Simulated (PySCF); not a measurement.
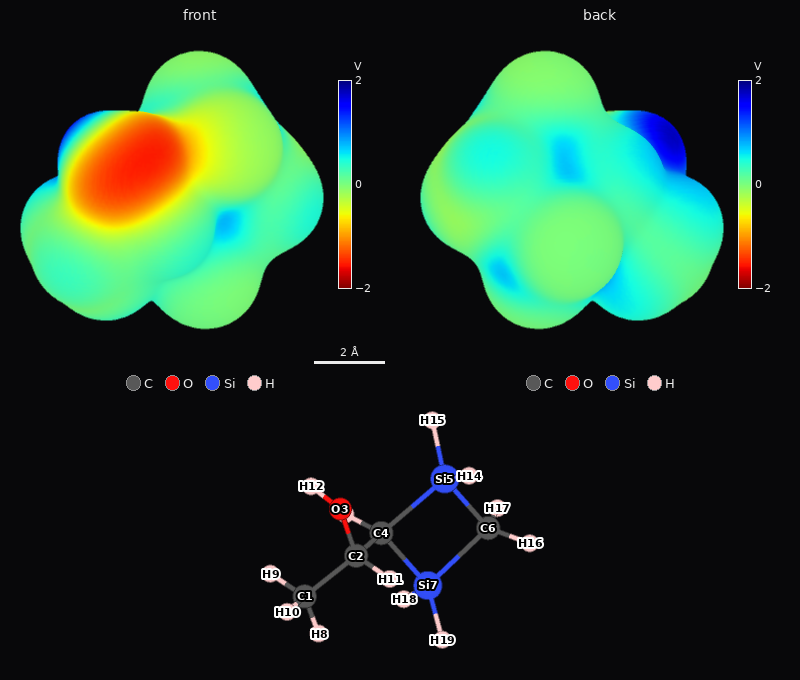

The picture shows: C4H12OSi2 (SMILES C[C@H](O)C1[SiH2]C[SiH2]1). The molecular electrostatic potential painted on the density surface at 0.001 e/bohr³, seen from the front and from behind; red is negative and blue positive. The bare structure is drawn below in the same view.

Geometry: GFN2-xTB.

Computed with PBE0/pcSseg-1, SCF density, gas phase, non-relativistic (PySCF).

The calculation's input:

```
{"job": {"kind": "nmr", "xc": "PBE0", "basis": "pcSseg-1"}, "charge": 0, "multiplicity": 1}
C     -2.087797     0.152706    -1.279087
C     -1.224505    -0.540964    -0.225556
O     -2.011237    -0.989383     0.865421
C     -0.095140     0.357212     0.254800
Si     1.012967    -0.401939     1.636408
C      2.521964     0.023582     0.522744
Si     1.404972     0.615420    -0.917643
H     -1.478599     0.422080    -2.137700
H     -2.527238     1.060696    -0.866802
H     -2.890983    -0.505342    -1.603019
H     -0.811932    -1.462973    -0.648672
H     -2.393799    -0.214340     1.292640
H     -0.541115     1.307125     0.566878
H      0.822091    -1.833134     1.848933
H      0.956575     0.315849     2.914278
H      3.170680    -0.815697     0.286350
H      3.163717     0.800292     0.930904
H      1.597336     1.996238    -1.369787
H      1.402237    -0.278177    -2.078553
```

Launched as:

```sh
OMP_NUM_THREADS=1 python probes_run.py task.json out
```

> Which sites attract a positive test charge, and which a negative one?

A positive charge is drawn to the negative regions and a negative charge to the positive ones. The most negative region (about −1.5 V, or −35 kcal/mol for a unit charge) lies over O3, the most positive (about +1.7 V, or +39 kcal/mol for a unit charge) over H12. O3 is a likely acceptor of a hydrogen bond.

The PBE0/pcSseg-1 NMR shielding run behind this (19 atoms in its input) took 75 s (wall time) on one thread of Arm Neoverse N1, with a peak memory of 0.86 GiB. The host was shared, so the time is rough.
